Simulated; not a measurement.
# GeH$_{2}$ClO: single-point calculation

- system: GeH$_{2}$ClO, multiplicity 2
- method: CCSD(T)/def2-SVP, UHF

The geometry was optimised with r2SCAN/def2-SVP.

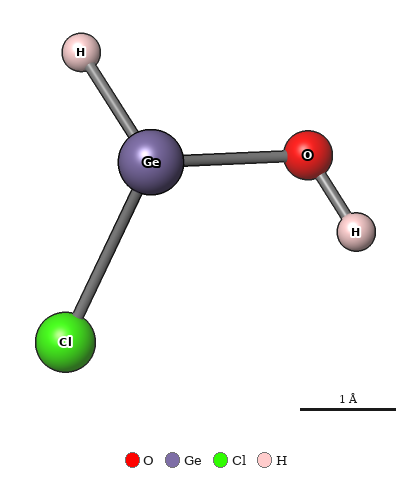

*The input geometry (ball-and-stick view, seen at a tilt). Sticks mark near contacts.*

**Key numbers**

| quantity | value |
| --- | --- |
| outcome | converged |
| total energy | −2611.019316 hartree |
| SCF energy | −2610.457593 hartree |
| MP2 energy | −2610.989141 hartree |
| CCSD energy | −2611.005589 hartree |
| correlation energy | −0.561724 hartree |
| (T) correction | −0.013727 hartree |
| basis functions | 74 |
| T1 diagnostic | 0.014 |
| ⟨S²⟩ | 0.757 |
| SCF solution under orbital rotations | stable |
| hardware | 1 thread of Arm Neoverse V2, 24 GiB of memory available, shared host |
| wall time | 14 s |
| peak memory | 0.32 GiB |

**Input**
```yaml
crystal:
  periodic: [false, false, false]
  atoms:
    - {symbol: O, position_ang: [-0.085566, 1.300886, -0.583239]}
    - {symbol: Ge, position_ang: [0.023333, -0.179658, 0.400366]}
    - {symbol: Cl, position_ang: [-1.262029, -1.699843, -0.512508]}
    - {symbol: H, position_ang: [0.027888, 1.135458, -1.530571]}
    - {symbol: H, position_ang: [-0.610026, 0.241657, 1.757951]}
basis:
  gaussian:
    orbitals: def2-SVP
magnetization:
  spin_polarized: true
  initial_magnetization: 1
correlation:
  method: ccsd_t
  frozen_orbitals: {Cl: 5, Ge: 9, H: 0, O: 1}
scf:
  omitted_lower_state_checks: [cluster_reference, increment]
```

Launched with:
```bash
dft run molecule.yaml --threads 1 --pin off --max-ram 3480MiB --events-out events.jsonl --progress --plain --runs-dir runs
```

**The program's output**
```
Functional definition: HF
  name "HF"
  exchange = exact_x
  correlation = 0
these checks for a lower state are left out or cut short: cluster_reference, increment
706 factors; integrals over basis functions are off by at most 1.4e-3 eV
mean field evaluation 1: about -71031.4009 eV, gradient 2.4e1 eV
mean field evaluation 2: about -71031.4242 eV, gradient 2.4e1 eV
mean field evaluation 4: about -71034.0985 eV, gradient 2.2e0 eV
mean field evaluation 8: about -71034.1698 eV, gradient 4.7e-3 eV
mean field -71034.16983288 eV, -2610.4575926687 hartree, gradient 2.1e-6 eV, S^2 0.757321; 0 other end points of the search recorded, 0 dependent functions left out
15 core orbitals not correlated: weight in the atoms' cores, before any rotation towards them, 1.000 or more for the frozen orbitals, at most 0.000 for the correlated occupied ones
reference -71034.16983288 eV, -2610.4575926687 hartree; 15, 14 occupied and 44, 45 virtual orbitals, 706 factors
second order -14.46416135 eV of doubles, -0.00000000 eV of singles
cycle   1  -14.43445322 eV  change    3.0e-2 eV  update   9.4e-2
cycle   2  -14.82488266 eV  change   -3.9e-1 eV  update   2.9e-2
cycle   3  -14.91945524 eV  change   -9.5e-2 eV  update   1.8e-2
cycle   4  -14.91209416 eV  change    7.4e-3 eV  update   5.8e-3
cycle   5  -14.91100001 eV  change    1.1e-3 eV  update   3.4e-3
cycle   6  -14.91161609 eV  change   -6.2e-4 eV  update   1.3e-3
cycle   7  -14.91151434 eV  change    1.0e-4 eV  update   5.0e-4
cycle   8  -14.91174897 eV  change   -2.3e-4 eV  update   1.9e-4
cycle   9  -14.91175386 eV  change   -4.9e-6 eV  update   8.7e-5
cycle  10  -14.91171068 eV  change    4.3e-5 eV  update   3.8e-5
cycle  11  -14.91173978 eV  change   -2.9e-5 eV  update   1.9e-5
perturbative correction -0.37354088 eV, -0.0137273743 hartree
Total energy: -71049.45511355 eV, -2611.0193163726 hartree
Checks for a lower state left out: cluster_reference, increment
```
